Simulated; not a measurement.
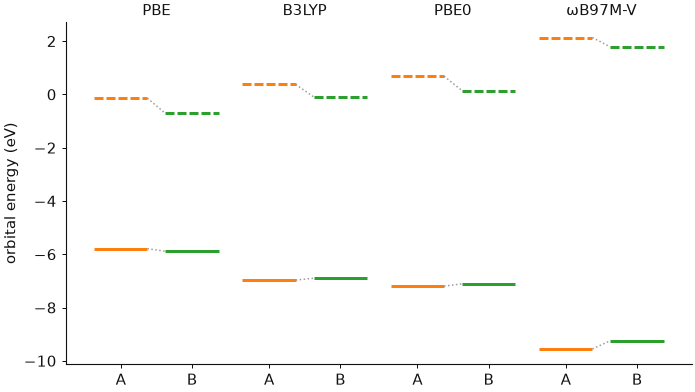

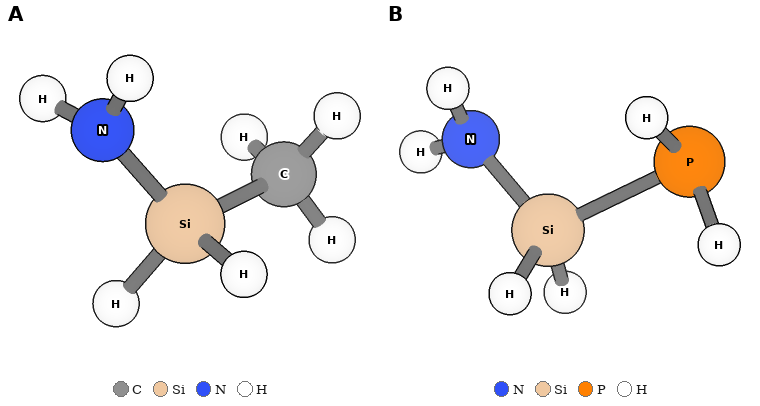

One change: A, CH₇NSi (SMILES C[SiH2]N), becomes B, SiPNH₆ (SMILES N[SiH2]P). CH₃ on Si is replaced by PH₂. HOMO (solid) and LUMO (dashed) computed in def2-TZVPP at PBE0-D4/def2-TZVP geometries, both minima by their frequencies, gas phase. Empty levels above zero depend strongly on the basis.

**What does the change do to HOMO and LUMO?**

PBE: the HOMO falls by 0.10 eV, the LUMO falls by 0.57 eV, and the separation goes from 5.65 to 5.18 eV. B3LYP: the HOMO rises by 0.07 eV, the LUMO falls by 0.47 eV, and the separation goes from 7.34 to 6.81 eV. PBE0: the HOMO rises by 0.08 eV, the LUMO falls by 0.54 eV, and the separation goes from 7.88 to 7.26 eV. ωB97M-V: the HOMO rises by 0.31 eV, the LUMO falls by 0.35 eV, and the separation goes from 11.69 to 11.03 eV.

**Do the functionals agree on the effect?**

Not on every direction; the HOMO shift lies between −0.10 and 0.31 eV and the LUMO shift between −0.57 and −0.35 eV, while the separations themselves differ by up to 6.0 eV between functionals.
